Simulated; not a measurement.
# Zone-centre vibrations of AlGa₂N₃

AlGa₂N₃, tetragonal, space group I4̄m2 (No. 119), a = 3.156 Å and c = 13.341 Å. Zone-centre modes computed with PBEsol by linear response, at the computed lattice constants. Each line is drawn with a width of 8 cm⁻¹, chosen for the plot; the lines are those of transverse modes, and the longitudinal ones of polar modes lie higher.

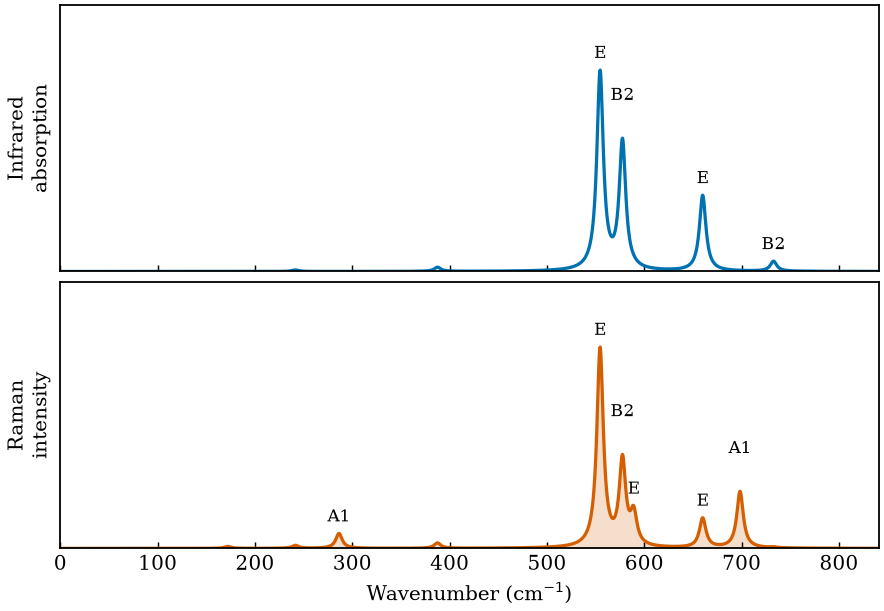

The primitive cell has six atoms, so there are 15 optical modes at the zone centre; they fall on ten frequencies. The strongest infrared line is the E one at 554.6 cm⁻¹. The strongest Raman line is the E one at 554.6 cm⁻¹. The crystal lacks a centre of inversion, which lets modes appear in both spectra: 242, 388, 555 and 578 cm⁻¹ among others.

| frequency (cm⁻¹) | modes | symmetry | infrared (strongest = 100) | Raman (strongest = 100) |
| --- | --- | --- | --- | --- |
| 172.1 | 2 | E | 0 | 1.0 |
| 241.5 | 2 | E | 0.8 | 1.5 |
| 286.3 | 1 | A1 | 0 | 7.5 |
| 387.5 | 1 | B2 | 2.1 | 2.7 |
| 554.6 | 2 | E | 100 | 100 |
| 577.6 | 1 | B2 | 64 | 43 |
| 589.1 | 2 | E | 0.1 | 16 |
| 660.0 | 2 | E | 38 | 15 |
| 698.4 | 1 | A1 | 0 | 28 |
| 732.8 | 1 | B2 | 5.0 | 0.4 |

This is a hypothetical crystal: its structure was drawn up for calculations, not measured.

The run (DFPT phonons and Raman tensors, PBEsol, AlGa2N3, 6 atoms, k-mesh 8×8×8, cutoff 420 eV) took 7.3 min on 8 threads of Arm Neoverse V2, shared host.
